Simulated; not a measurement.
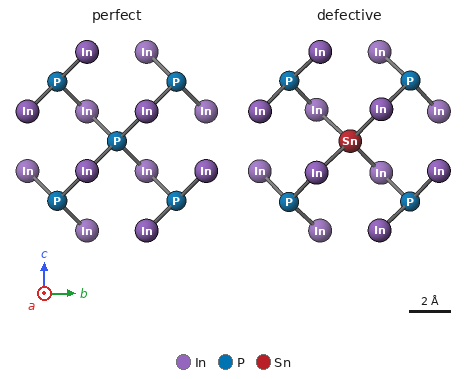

Left: perfect InP. Right: the same region with one point defect, after relaxing the atoms in a supercell of 64 sites. A ball-and-stick model of the atoms within 5.4 Å of one point, in a slice 4.2 Å thick across the line of sight, seen along the a axis.

All numbers below come from DFT, PBEsol, PAW, plane waves. (plane-wave cutoff 420 eV; k-point mesh 1 × 1 × 1; mesh shifted by (0.25, 0.25, 0.25); collinear spin) Fermi-Dirac smearing of 0.01 eV. The axes drawn are those of the host's conventional cell.

Which defect is it?

A phosphorus atom is replaced by tin.

The charge state of the cell is 0.

What does the relaxation do around it?

In the host the P atom has 4 In at 2.55 Å; the Sn atom ends with 4 In at 2.68 to 2.75 Å. Of the host's atoms, an indium atom moves furthest from its site, by 0.20 Å. The cell's net moment is 1.00 μB.

Cost: the PBEsol relaxation behind this (64 atoms in its input) took 13 s of wall time on one NVIDIA GB300 GPU, with 8 threads of Arm Neoverse V2. The machine was shared, so the time is rough. The program was a development build.
